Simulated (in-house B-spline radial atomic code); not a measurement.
**Cl⁴⁺: excited configurations**

Wanted: excitation energies of Cl⁴⁺ as differences of total energies (ΔSCF).

Method: Dirac-Hartree-Fock, average of configuration, Fermi nucleus, basis-set limit. Code: in-house B-spline radial atomic code version 1.

## (1) Starting point

```
element       : chlorine (Z = 17)
charge        : +4
electrons     : 13
configuration : [Ne] 3s2 3p1
Hamiltonian   : Dirac-Coulomb
nucleus       : Fermi, rms radius 3.365 fm
```

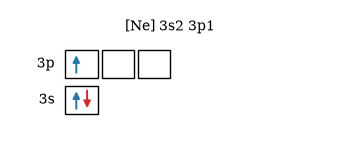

Occupation of the outer shells (arrows by Hund's rule).

The boxes draw the filling by Hund's rule, which heavy ions in jj coupling don't follow; these runs average over all states of the configuration.

Input settings:

```ini
Z = 17
electrons = 13.0
configuration = [Ne] 3s2 3p1
hamiltonian = dirac
method = hf
spin_polarised = False
nucleus = fermi
rms_radius = 3.3654
mass_number = 35
atomic_mass = 34.968852694
speed_of_light = 137.035999084
```

From the earlier run of the reference: total energy -456.319233 hartree. Levels, eight at most:

```csv
orbital,occupation,energy (eV),<r> (bohr)
1s1/2,2,-2931.44,0.09082
2s1/2,2,-354.23,0.4376
2p1/2,2,-284.42,0.4020
2p3/2,4,-282.65,0.4041
3s1/2,2,-79.961,1.364
3p1/2,0.333333,-67.113,1.452
3p3/2,0.666667,-66.917,1.456
```

## (2) Configuration [He] 2s2 2p5 3s2 3p1 7g1

Changes to the settings of step 1:

```diff
@@ -2,3 +2,3 @@
 electrons = 13.0
-configuration = [Ne] 3s2 3p1
+configuration = [He] 2s2 2p5 3s2 3p1 7g1
 hamiltonian = dirac
```

Results of the run (chosen fields of its result record, rounded):

```text
{
  "status": "converged",
  "iterations": 9,
  "energy [hartree]": {"total": -446.374148806, "kinetic": 449.306254621, "nuclear": -1021.758722, "coulomb": 148.933035953, "exact_exchange": -22.8547173833},
  "breit [hartree]": {"gaunt": 0.1110338, "retardation": -0.007885186, "frequency_dependence": -9.148643e-05},
  "qed [hartree]": {"self_energy": 0.07697433, "uehling": -0.005212666, "wichmann_kroll": 1.397795e-05},
  "recoil [hartree]": 0.00591011,
  "total_with_corrections [hartree]": -446.193405901,
  "orbitals [hartree, bohr; first row names the columns]": [
    ["name", "occ", "eps", "<r>"],
    ["1s1/2", 2.0, -109.96031, 0.090722],
    ["2s1/2", 2.0, -14.506865, 0.42883],
    ["2p1/2", 1.6667, -12.176896, 0.38841],
    ["2p3/2", 3.3333, -12.108754, 0.39043],
    ["3s1/2", 2.0, -3.6492548, 1.2674],
    ["3p1/2", 0.33333, -3.1562485, 1.3196],
    ["3p3/2", 0.66667, -3.147163, 1.3233],
    ["7g7/2", 0.44444, -0.25543843, 12.673],
    ["7g9/2", 0.55556, -0.25543611, 12.673]
  ],
  "sum_r [bohr^k]": {"-1": 60.10348, "1": 19.51735, "2": 188.64},
  "energy_minus_base [hartree]": 9.94508391,
  "energy_minus_base_with_corrections [hartree]": 9.94115207
}
```

Wall time 1.3 s (1 thread, shared host).

energy_minus_base is the energy less that of the reference run.

## (3) Run with [He] 2s2 2p5 3s2 3p1 4p1

Changes to the settings of step 2:

```diff
@@ -2,3 +2,3 @@
 electrons = 13.0
-configuration = [He] 2s2 2p5 3s2 3p1 7g1
+configuration = [He] 2s2 2p5 3s2 3p1 4p1
 hamiltonian = dirac
```

Main fields:

```text
{
  "status": "converged",
  "iterations": 12,
  "energy [hartree]": {"total": -447.292184156, "kinetic": 450.225389552, "nuclear": -1027.0010541, "coulomb": 152.362941909, "exact_exchange": -22.8794615171},
  "breit [hartree]": {"gaunt": 0.1112122, "retardation": -0.007922109, "frequency_dependence": -9.194498e-05},
  "qed [hartree]": {"self_energy": 0.07695746, "uehling": -0.005211472, "wichmann_kroll": 1.397476e-05},
  "recoil [hartree]": 0.005916995,
  "total_with_corrections [hartree]": -447.111309029,
  "orbitals [hartree, bohr; first row names the columns]": [
    ["name", "occ", "eps", "<r>"],
    ["1s1/2", 2.0, -109.65211, 0.090725],
    ["2s1/2", 2.0, -14.215592, 0.42907],
    ["2p1/2", 1.6667, -11.884878, 0.38865],
    ["2p3/2", 3.3333, -11.816824, 0.39067],
    ["3s1/2", 2.0, -3.3933845, 1.2733],
    ["3p1/2", 0.33333, -2.7969376, 1.2614],
    ["3p3/2", 0.66667, -2.7880701, 1.2649],
    ["4p1/2", 0.33333, -1.2994669, 3.1426],
    ["4p3/2", 0.66667, -1.2971978, 3.1488]
  ],
  "sum_r [bohr^k]": {"-1": 60.41186, "1": 9.946529, "2": 17.75153},
  "energy_minus_base [hartree]": 9.02704856,
  "energy_minus_base_with_corrections [hartree]": 9.02324894
}
```

Wall time 0.89 s (1 thread, shared host).

## (4) Run with [Ne] 3s2 6s1

Changes to the settings of step 3:

```diff
@@ -2,3 +2,3 @@
 electrons = 13.0
-configuration = [He] 2s2 2p5 3s2 3p1 4p1
+configuration = [Ne] 3s2 6s1
 hamiltonian = dirac
```

Main fields:

```text
{
  "status": "converged",
  "iterations": 8,
  "energy [hartree]": {"total": -454.34226839, "kinetic": 457.27944915, "nuclear": -1048.88945291, "coulomb": 162.777358921, "exact_exchange": -25.5096235514},
  "breit [hartree]": {"gaunt": 0.1155459, "retardation": -0.008465054, "frequency_dependence": -0.000101972},
  "qed [hartree]": {"self_energy": 0.07662056, "uehling": -0.005188429, "wichmann_kroll": 1.391318e-05},
  "recoil [hartree]": 0.005925518,
  "total_with_corrections [hartree]": -454.157917955,
  "orbitals [hartree, bohr; first row names the columns]": [
    ["name", "occ", "eps", "<r>"],
    ["1s1/2", 2.0, -108.36718, 0.09081],
    ["2s1/2", 2.0, -13.606099, 0.43668],
    ["2p1/2", 2.0, -11.038914, 0.40106],
    ["2p3/2", 4.0, -10.973528, 0.40323],
    ["3s1/2", 2.0, -3.3403031, 1.3242],
    ["6s1/2", 1.0, -0.4754239, 7.9201]
  ],
  "sum_r [bohr^k]": {"-1": 61.69941, "1": 14.0385, "2": 75.62176},
  "energy_minus_base [hartree]": 1.97696433,
  "energy_minus_base_with_corrections [hartree]": 1.97664002
}
```

Run time: 0.56 s. Hardware: 1 thread, shared host.

## (5) Configuration [He] 2s2 2p5 3s2 3p1 6d1

Changes to the settings of step 4:

```diff
@@ -2,3 +2,3 @@
 electrons = 13.0
-configuration = [Ne] 3s2 6s1
+configuration = [He] 2s2 2p5 3s2 3p1 6d1
 hamiltonian = dirac
```

Main fields:

```text
{
  "status": "converged",
  "iterations": 9,
  "energy [hartree]": {"total": -446.502122019, "kinetic": 449.433984006, "nuclear": -1022.58712518, "coulomb": 149.509472441, "exact_exchange": -22.8584532907},
  "breit [hartree]": {"gaunt": 0.1110346, "retardation": -0.007886835, "frequency_dependence": -9.146828e-05},
  "qed [hartree]": {"self_energy": 0.07697074, "uehling": -0.005212442, "wichmann_kroll": 1.397735e-05},
  "recoil [hartree]": 0.005910656,
  "total_with_corrections [hartree]": -446.321382793,
  "orbitals [hartree, bohr; first row names the columns]": [
    ["name", "occ", "eps", "<r>"],
    ["1s1/2", 2.0, -109.91074, 0.090722],
    ["2s1/2", 2.0, -14.457005, 0.42887],
    ["2p1/2", 1.6667, -12.127123, 0.38846],
    ["2p3/2", 3.3333, -12.058989, 0.39048],
    ["3s1/2", 2.0, -3.6074381, 1.2689],
    ["3p1/2", 0.33333, -3.1148204, 1.3217],
    ["3p3/2", 0.66667, -3.1057701, 1.3254],
    ["6d3/2", 0.4, -0.38347113, 9.1898],
    ["6d5/2", 0.6, -0.3834242, 9.191]
  ],
  "sum_r [bohr^k]": {"-1": 60.15221, "1": 16.04076, "2": 102.4005},
  "energy_minus_base [hartree]": 9.8171107,
  "energy_minus_base_with_corrections [hartree]": 9.81317518
}
```

Run time: 1.1 s. Hardware: 1 thread, shared host.

## (6) Run with [Ne] 3s1 3p1 4s1

Changes to the settings of step 5:

```diff
@@ -2,3 +2,3 @@
 electrons = 13.0
-configuration = [He] 2s2 2p5 3s2 3p1 6d1
+configuration = [Ne] 3s1 3p1 4s1
 hamiltonian = dirac
```

Main fields:

```text
{
  "status": "converged",
  "iterations": 12,
  "energy [hartree]": {"total": -454.69809166, "kinetic": 457.621470518, "nuclear": -1052.11767092, "coulomb": 164.697037378, "exact_exchange": -24.8989286349},
  "breit [hartree]": {"gaunt": 0.1157504, "retardation": -0.008557263, "frequency_dependence": -0.0001044414},
  "qed [hartree]": {"self_energy": 0.07628432, "uehling": -0.005166729, "wichmann_kroll": 1.385512e-05},
  "recoil [hartree]": 0.005909137,
  "total_with_corrections [hartree]": -454.513962336,
  "orbitals [hartree, bohr; first row names the columns]": [
    ["name", "occ", "eps", "<r>"],
    ["1s1/2", 2.0, -108.13052, 0.090821],
    ["2s1/2", 2.0, -13.375223, 0.438],
    ["2p1/2", 2.0, -10.82554, 0.40113],
    ["2p3/2", 4.0, -10.760244, 0.4033],
    ["3s1/2", 1.0, -3.092733, 1.2556],
    ["3p1/2", 0.33333, -2.6584201, 1.407],
    ["3p3/2", 0.66667, -2.650606, 1.4111],
    ["4s1/2", 1.0, -1.4504899, 2.995]
  ],
  "sum_r [bohr^k]": {"-1": 61.88931, "1": 9.133428, "2": 15.54246},
  "energy_minus_base [hartree]": 1.62114106,
  "energy_minus_base_with_corrections [hartree]": 1.62059564
}
```

Wall time 0.84 s (1 thread, shared host).

## (7) [Ne] 3s2 7s1

Changes to the settings of step 6:

```diff
@@ -2,3 +2,3 @@
 electrons = 13.0
-configuration = [Ne] 3s1 3p1 4s1
+configuration = [Ne] 3s2 7s1
 hamiltonian = dirac
```

Main fields:

```text
{
  "status": "converged",
  "iterations": 8,
  "energy [hartree]": {"total": -454.199393959, "kinetic": 457.136036745, "nuclear": -1048.04296001, "coulomb": 162.213342731, "exact_exchange": -25.505813421},
  "breit [hartree]": {"gaunt": 0.1155326, "retardation": -0.008463616, "frequency_dependence": -0.0001019959},
  "qed [hartree]": {"self_energy": 0.07661233, "uehling": -0.00518791, "wichmann_kroll": 1.391179e-05},
  "recoil [hartree]": 0.005923337,
  "total_with_corrections [hartree]": -454.015065315,
  "orbitals [hartree, bohr; first row names the columns]": [
    ["name", "occ", "eps", "<r>"],
    ["1s1/2", 2.0, -108.41558, 0.09081],
    ["2s1/2", 2.0, -13.652871, 0.43667],
    ["2p1/2", 2.0, -11.086142, 0.40103],
    ["2p3/2", 4.0, -11.020749, 0.4032],
    ["3s1/2", 2.0, -3.38357, 1.3238],
    ["7s1/2", 1.0, -0.33254416, 11.303]
  ],
  "sum_r [bohr^k]": {"-1": 61.64962, "1": 17.4206, "2": 148.0522},
  "energy_minus_base [hartree]": 2.11983876,
  "energy_minus_base_with_corrections [hartree]": 2.11949266
}
```

Run time: 0.62 s. Hardware: 1 thread, shared host.

## (8) Configuration [He] 2s2 2p5 3s2 3p1 3d1

Changes to the settings of step 7:

```diff
@@ -2,3 +2,3 @@
 electrons = 13.0
-configuration = [Ne] 3s2 7s1
+configuration = [He] 2s2 2p5 3s2 3p1 3d1
 hamiltonian = dirac
```

Main fields:

```text
{
  "status": "converged",
  "iterations": 9,
  "energy [hartree]": {"total": -447.914138598, "kinetic": 450.84135237, "nuclear": -1031.82088463, "coulomb": 156.017537407, "exact_exchange": -22.9521437455},
  "breit [hartree]": {"gaunt": 0.1109743, "retardation": -0.007893106, "frequency_dependence": -9.126797e-05},
  "qed [hartree]": {"self_energy": 0.07691077, "uehling": -0.005208718, "wichmann_kroll": 1.396737e-05},
  "recoil [hartree]": 0.005915915,
  "total_with_corrections [hartree]": -447.733516784,
  "orbitals [hartree, bohr; first row names the columns]": [
    ["name", "occ", "eps", "<r>"],
    ["1s1/2", 2.0, -109.35444, 0.090718],
    ["2s1/2", 2.0, -13.887174, 0.42931],
    ["2p1/2", 1.6667, -11.560367, 0.38899],
    ["2p3/2", 3.3333, -11.492276, 0.39102],
    ["3s1/2", 2.0, -3.155296, 1.3014],
    ["3p1/2", 0.33333, -2.6771786, 1.3683],
    ["3p3/2", 0.66667, -2.6688251, 1.3723],
    ["3d3/2", 0.4, -1.8087528, 1.4948],
    ["3d5/2", 0.6, -1.8082643, 1.4954]
  ],
  "sum_r [bohr^k]": {"-1": 60.69538, "1": 8.460758, "2": 10.05894},
  "energy_minus_base [hartree]": 8.40509412,
  "energy_minus_base_with_corrections [hartree]": 8.40104119
}
```

Run time: 1 s. Hardware: 1 thread, shared host.

## (9) Configuration [Ne] 3s2 5g1

Changes to the settings of step 8:

```diff
@@ -2,3 +2,3 @@
 electrons = 13.0
-configuration = [He] 2s2 2p5 3s2 3p1 3d1
+configuration = [Ne] 3s2 5g1
 hamiltonian = dirac
```

Main fields:

```text
{
  "status": "converged",
  "iterations": 9,
  "energy [hartree]": {"total": -454.36718311, "kinetic": 457.303059645, "nuclear": -1049.36112311, "coulomb": 163.191677271, "exact_exchange": -25.5007969114},
  "breit [hartree]": {"gaunt": 0.1155135, "retardation": -0.008461547, "frequency_dependence": -0.0001020303},
  "qed [hartree]": {"self_energy": 0.0766005, "uehling": -0.005187163, "wichmann_kroll": 1.39098e-05},
  "recoil [hartree]": 0.005926049,
  "total_with_corrections [hartree]": -454.182879899,
  "orbitals [hartree, bohr; first row names the columns]": [
    ["name", "occ", "eps", "<r>"],
    ["1s1/2", 2.0, -108.33603, 0.09081],
    ["2s1/2", 2.0, -13.571, 0.43666],
    ["2p1/2", 2.0, -11.004918, 0.40099],
    ["2p3/2", 4.0, -10.939514, 0.40316],
    ["3s1/2", 2.0, -3.2970119, 1.3234],
    ["5g7/2", 0.44444, -0.50033462, 5.4905],
    ["5g9/2", 0.55556, -0.50032788, 5.4907]
  ],
  "sum_r [bohr^k]": {"-1": 61.72716, "1": 11.607, "2": 38.55145},
  "energy_minus_base [hartree]": 1.95204961,
  "energy_minus_base_with_corrections [hartree]": 1.95167807
}
```

Wall time 1 s (1 thread, shared host).

## (10) All configurations in order

| net move | configuration | energy above the reference (eV) | with Breit, QED, recoil (eV) | largest <r> (bohr) |
| --- | --- | --- | --- | --- |
| 3s → 4s | [Ne] 3s1 3p1 4s1 | 44.113 | 44.099 | 3.00 |
| 3p → 5g | [Ne] 3s2 5g1 | 53.118 | 53.108 | 5.49 |
| 3p → 6s | [Ne] 3s2 6s1 | 53.796 | 53.787 | 7.92 |
| 3p → 7s | [Ne] 3s2 7s1 | 57.684 | 57.674 | 11.3 |
| 2p → 3d | [He] 2s2 2p5 3s2 3p1 3d1 | 228.71 | 228.60 | 1.50 |
| 2p → 4p | [He] 2s2 2p5 3s2 3p1 4p1 | 245.64 | 245.54 | 3.15 |
| 2p → 6d | [He] 2s2 2p5 3s2 3p1 6d1 | 267.14 | 267.03 | 9.19 |
| 2p → 7g | [He] 2s2 2p5 3s2 3p1 7g1 | 270.62 | 270.51 | 12.7 |

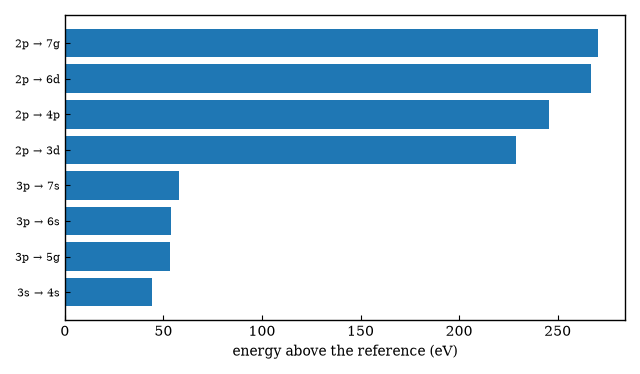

The configurations in order of energy, labelled by the net move of electrons.

Quantum defects of the promoted electron, δ = n − ζ/√(−2ε) with ζ = 5 and ε its orbital energy in hartree:

| promotion | δ |
| --- | --- |
| 3s → 4s | 1.064 |
| 3p → 5g | 0.002 |
| 3p → 6s | 0.872 |
| 3p → 7s | 0.869 |
| 2p → 4p | 0.897 |
| 2p → 6d | 0.290 |
| 2p → 7g | 0.005 |

**Reading.** The lowest of them is 3s → 4s at 44.113 eV and the highest 2p → 7g at 270.62 eV. Koopmans' estimate of the ionisation threshold is 66.917 eV; 4 configurations exceed it by over 2 % and could autoionise. Of those tabulated, the defect is largest for 4s (1.06) and least for 5g (0.00): low angular momentum penetrates the core, high angular momentum stays outside it. Two partly filled shells share a symmetry and can mix in the average, which may lower the energy, for: 3s → 4s; 2p → 3d; 2p → 4p; 2p → 6d; 2p → 7g. These are averages over configurations, without correlation, not spectroscopic levels.
